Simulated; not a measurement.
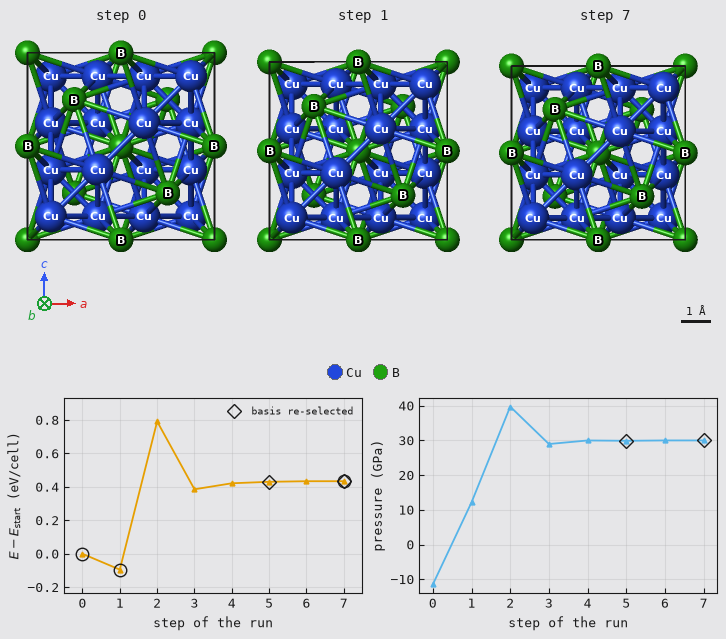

Frames of a relaxation of crystalline Cu$_{2}$B (a generated structure, set up in Fd-3m), marked on the history of the run. Style: ball-and-stick. Shown: the conventional cell (4 times the calculation's cell), along the b axis. Lengths and directions refer to the drawn axes.

The run lets cell and atoms move.

These are results of Kohn-Sham DFT of a periodic cell, LDA, built-in PAW, not measurements.

Input file:
```yaml
crystal:
  lattice:
    - [0.0, 3.28347, 3.28347]
    - [3.28347, 0.0, 3.28347]
    - [3.28347, 3.28347, 0.0]
  atoms:
    - { symbol: Cu, position: [0.125, 0.125, 0.125] }
    - { symbol: Cu, position: [0.625, 0.125, 0.125] }
    - { symbol: Cu, position: [0.125, 0.125, 0.625] }
    - { symbol: Cu, position: [0.125, 0.625, 0.125] }
    - { symbol: B, position: [0.5, 0.5, 0.5] }
    - { symbol: B, position: [0.75, 0.75, 0.75] }
hamiltonian:
  xc: lda
  pseudopotentials: { kind: paw }
kpoints:
  mp_grid: { grid: [5, 5, 5] }
scf:
  occupations: { method: fermi_dirac, width: 0.05 }
output:
  forces: true
  stress: true
  eigenvalues: true
relax:
  f_tol: 0.01
  max_steps: 40
  cell: { stress_tol: 0.05, p_target: 30.0 }
```

Command:
```bash
dft run input.yaml --threads 2 --pin off --max-ram 5632MiB --backend cpu --events-out ev --progress --plain --runs-dir out
```

Describe the path.

Answer. No atom moves by more than 0.005 Å relative to the cell. The volume changes by −19.7 %, with a = b = c 6.567 → 6.104 Å (−7.0 %). Among the contacts that change: B–Cu 2.723 → 2.531 Å, Cu–Cu 2.322 → 2.158 Å. The space group stays Fd-3m (No. 227). After 5 accepted moves (7 points after the start) the energy has risen by 0.434 eV per cell of the calculation. With the target pressure of 30 GPa, the enthalpy E + pV changes by −2.176 eV per cell of the calculation. All forces vanish by symmetry, so only the cell relaxes. Pressure: −11.48 GPa at the start and 30.00 GPa at the end. The SCF was repeated twice at an unchanged geometry on a basis and grid sized afresh for the cell, which shifted the energy by 8.8 meV per cell of the calculation at most. The run took 8.1 s on 2 threads of Arm Neoverse V2, on a shared host, peak memory 0.35 GiB. From step 0 to 1: volume −13.9 %, energy −94.6 meV per cell of the calculation. From step 1 to 7: volume −6.7 %, energy +0.529 eV per cell of the calculation.
